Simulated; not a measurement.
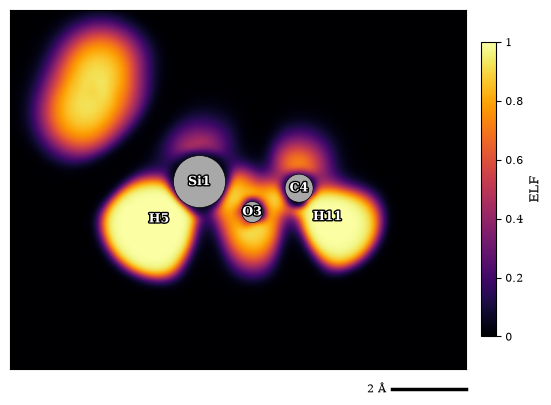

*CH₆OSi···HCl. ELF on the plane of atoms O3, C4 and H11. Grey discs cover the atomic cores.*

The product side of a reaction path; geometry: PBE0-D4/def2-TZVP.

All numbers below come from RKS PBE0-D4/def2-TZVPP.

Input file:

```
crystal:
  periodic: [false, false, false]
  atoms:
    - {symbol: Si, position_ang: [0.557678, -0.275815, -0.476065]}
    - {symbol: Cl, position_ang: [2.780805, -2.534689, 1.750919]}
    - {symbol: O, position_ang: [-0.740121, 0.494825, -1.111422]}
    - {symbol: C, position_ang: [-1.573781, 1.343779, -0.355620]}
    - {symbol: H, position_ang: [1.191965, -1.036611, -1.573324]}
    - {symbol: H, position_ang: [1.511584, 0.683746, 0.142406]}
    - {symbol: H, position_ang: [1.570426, -2.180232, 1.509023]}
    - {symbol: H, position_ang: [0.120197, -1.221586, 0.601297]}
    - {symbol: H, position_ang: [-1.006108, 2.164411, 0.097974]}
    - {symbol: H, position_ang: [-2.089387, 0.793076, 0.439382]}
    - {symbol: H, position_ang: [-2.323259, 1.768997, -1.024471]}
basis:
  gaussian: {orbitals: def2-TZVPP}
hamiltonian: {xc: pbe0, dispersion: d4}
output: {orbitals: {seedname: orbitals}}
```

Command:

```sh
dft run in.yaml --threads 4 --pin off --events-out ev --progress --plain --max-ram 9574MiB
```

**What do the fields say about this system?**

The plane passes through Si, O, C and H nuclei.
C–O (1.41 Å): the ELF peaks at about 0.90 between the atoms, as expected for a polar covalent bond.
Si–O (1.64 Å): the ELF peaks at about 0.85 between the atoms, as expected for a polar covalent bond.
C–H (1.09 Å): the ELF climbs to about 1 towards the hydrogen, as it does in any bond to H: a covalent bond by its length.
Si–H (1.48 Å): the ELF climbs to about 1 towards the hydrogen.
The ELF also peaks beside O3 and Cl2, away from the bonds: lone-pair regions.

Time and hardware: the PBE0-D4/def2-TZVPP run behind this (11 atoms in its input) took 3.8 s on 4 threads of AMD EPYC 7R43. The host was shared, so the time is rough. The program was a development build.
